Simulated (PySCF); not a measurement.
**C$_{6}$H$_{5}$F$_{3}$O: NMR shielding calculation**

- system: C$_{6}$H$_{5}$F$_{3}$O, SMILES FC(F)=C(F)C1=COCC1
- method: GIAO PBE0/pcSseg-1 NMR shielding, non-relativistic, gas phase (PySCF 2.14.0)

The geometry comes from this level: GFN2-xTB, MD frame at 1000 fs, 400 K. It belongs to a series of runs on one base structure; here: MD frame at 1000 fs, 400 K. Figures and captions count atoms from 1; the log counts them from 0 in places.

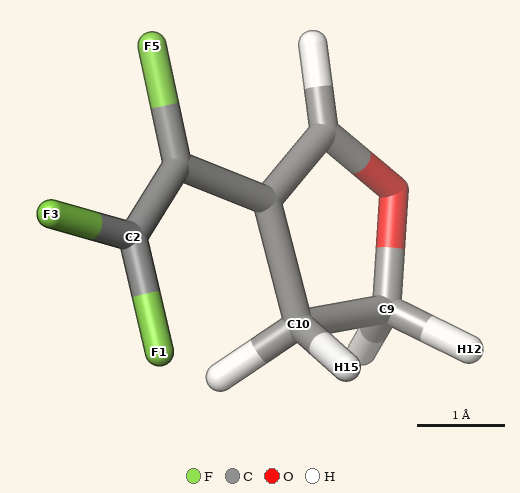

Figure 1. The structure (stick view, seen at a tilt; atoms are numbered from 1 in the order of the input). Bond lengths as drawn: C–C 1.32 to 1.58 Å, C–F 1.32 to 1.40 Å, C–H 1.01 to 1.11 Å and C–O 1.30 to 1.38 Å.

**Input**
```
{"job": {"kind": "nmr", "xc": "PBE0", "basis": "pcSseg-1", "pop": false}, "charge": 0, "multiplicity": 1}
F      1.882500     1.682100    -1.030400
C      2.257700     0.895200     0.007400
F      3.534700     1.095500     0.251600
C      1.465000     0.019700     0.592200
F      1.877200    -0.713400     1.710300
C      0.074700    -0.112800     0.234500
C     -0.858900    -0.930800     0.829200
O     -2.009200    -0.905400     0.224500
C     -2.000000    -0.176300    -0.942200
C     -0.551300     0.450100    -1.007000
H     -0.690200    -1.530700     1.628600
H     -2.718500     0.647600    -0.950000
H     -2.270800    -0.790200    -1.780300
H      0.036800     0.184900    -1.907600
H     -0.658300     1.554900    -0.972700
```

The first line tells a small driver script what to run in PySCF; the rest is the geometry in Å.

Hardware: 1 CPU thread, shared host.

Run as:
```bash
OMP_NUM_THREADS=1 python <driver script> task.json out
```

**The program's output**
```
coarse grid: 13960 points
cycle   1  E = -605.3983664507  dE =  1.909e+00  |g| = 8.576e-01  |ddm| = 3.758e+00
cycle   2  E = -605.1330582735  dE =  2.653e-01  |g| = 1.466e+00  |ddm| = 1.824e+00
cycle   3  E = -605.5182691025  dE = -3.852e-01  |g| = 2.001e-01  |ddm| = 1.370e+00
cycle   4  E = -605.5252245990  dE = -6.955e-03  |g| = 1.168e-01  |ddm| = 3.105e-01
cycle   5  E = -605.5284021469  dE = -3.178e-03  |g| = 1.477e-02  |ddm| = 1.095e-01
cycle   6  E = -605.5284399416  dE = -3.779e-05  |g| = 7.290e-03  |ddm| = 1.754e-02
cycle   7  E = -605.5284499833  dE = -1.004e-05  |g| = 1.470e-03  |ddm| = 6.301e-03
cycle   8  E = -605.5284504236  dE = -4.403e-07  |g| = 5.134e-04  |ddm| = 1.764e-03
final grid: 140128 points
cycle   9  E = -605.6188355315  dE = -5.113e-05  |g| = 1.174e-02  |ddm| = 3.489e-02
cycle  10  E = -605.6187951221  dE =  4.041e-05  |g| = 1.906e-02  |ddm| = 2.360e-02
cycle  11  E = -605.6188603598  dE = -6.524e-05  |g| = 2.492e-03  |ddm| = 1.620e-02
cycle  12  E = -605.6188618528  dE = -1.493e-06  |g| = 5.456e-04  |ddm| = 2.829e-03
cycle  13  E = -605.6188619196  dE = -6.681e-08  |g| = 1.881e-04  |ddm| = 6.860e-04
cycle  14  E = -605.6188619269  dE = -7.281e-09  |g| = 5.796e-05  |ddm| = 2.064e-04
cycle  15  E = -605.6188619276  dE = -7.662e-10  |g| = 1.605e-05  |ddm| = 6.622e-05
```

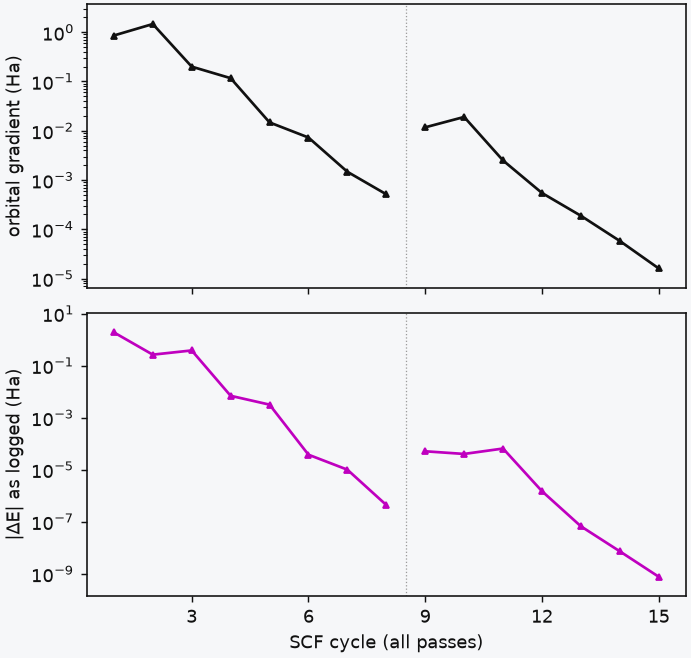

Figure 2. Convergence of the self-consistent field: orbital gradient and size of the energy change against the SCF cycle. The dotted line marks the change from a coarse to the final integration grid. The first 8 cycles use a coarse grid, the final grid takes over at cycle 9, and the field converges after 15 cycles in all.

```
converged SCF energy = -605.6188619276

GIAO shielding tensors (ppm)
atom      isotropic    diamagn.    paramagn.     s11        s22        s33       span
  0 F      287.300     477.253    -189.953    219.400    308.351    334.150    114.750
  1 C       21.654     249.606    -227.951    -22.022     32.069     54.917     76.939
  2 F      279.296     468.020    -188.724    269.655    279.099    289.135     19.480
  3 C       45.470     247.578    -202.108     15.416     41.662     79.333     63.918
  4 F      356.469     472.578    -116.109    330.384    358.748    380.275     49.891
  5 C       72.618     263.353    -190.735    -26.418    115.327    128.945    155.362
  6 C       31.617     250.796    -219.179    -65.330     59.742    100.440    165.770
  7 O      214.836     393.368    -178.532    111.865    258.754    273.889    162.024
  8 C      116.782     246.665    -129.883     75.965    104.294    170.086     94.122
  9 C      148.952     246.934     -97.982    120.101    161.575    165.180     45.078
 10 H       25.612      33.194      -7.582     23.191     23.925     29.720      6.529
 11 H       26.931      28.654      -1.723     22.535     26.524     31.733      9.198
 12 H       27.500      29.017      -1.518     23.156     26.678     32.665      9.509
 13 H       28.324      30.181      -1.857     23.641     28.191     33.138      9.497
 14 H       27.937      30.417      -2.481     22.494     28.278     33.039     10.545
```

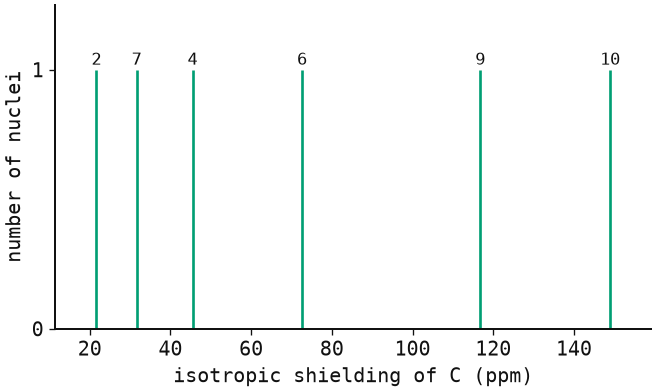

Figure 3. Isotropic shieldings of the carbon nuclei in this fixed geometry, labelled by atom number; shielding grows to the right, so chemical shift grows to the left. The least shielded is C2 (21.7 ppm), the most shielded C10 (149.0 ppm).

**Key numbers**

- outcome: converged
- total energy: −605.618862 hartree
- HOMO: −5.92 eV
- LUMO: −0.60 eV
- dipole moment: 2.37 D
- isotropic shielding, F: 279.3 to 356.5 ppm
- isotropic shielding, C: 21.7 to 149.0 ppm
- isotropic shielding, O: 214.8 ppm
- isotropic shielding, H: 25.6 to 28.3 ppm
- wall time: 50 s
- peak memory: 0.91 GiB

Hardware: one thread of AMD EPYC. The machine was shared with other jobs.
